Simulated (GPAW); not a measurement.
# Charge redistribution in MnTlCl₃

MnTlCl₃ in the cubic space group Pm3̄m; a = 5.059 Å. The map shows the electron density less that of free, spherical, neutral atoms set at the same places, in a plane through a Mn atom and its nearest Cl neighbour. It comes from a PBE density from GPAW (a 450 eV cutoff and 4 × 4 × 4 k-points). The cell and the atoms were relaxed with PBE first. The run is spin-polarised and started ferromagnetic. Orange marks more electrons than in the free atoms, purple fewer; grey discs hide the 0.65 Å about each nucleus in or near the plane.

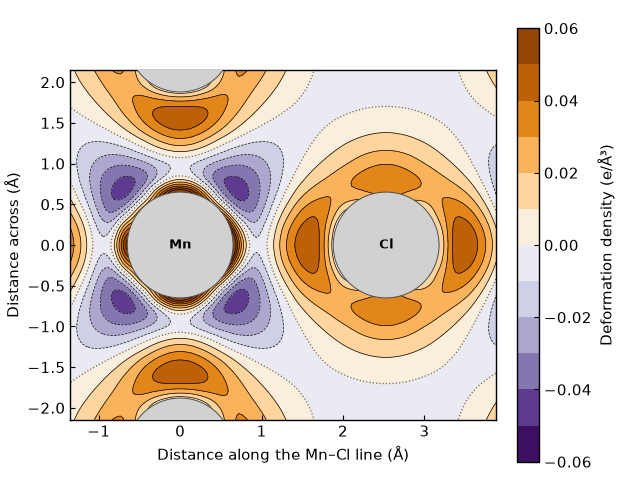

Mn and Cl are 2.53 Å apart. Halfway between them the deformation density is 0.028 e/Å³. Counted over the region closer to an atom than to any other, the charges are Cl −0.20 e, Mn +0.25 e and Tl +0.35 e (positive where electrons were lost). Charges counted in this way are much smaller than oxidation numbers. In the whole cell, more than half an ångström from the nuclei, the deformation density runs from −0.060 to 0.197 e/Å³. Whether MnTlCl₃ takes this structure at room conditions isn't tested here.

Values given without a source come from calculations.

The run (GPAW, SCF and density, PBE, spin-polarised, MnTlCl3, 5 atoms, k-mesh 4×4×4, cutoff 450 eV) took 13 s on 4 MPI ranks of Intel Xeon Platinum 8375C at 2.90GHz (Ice Lake), shared host.
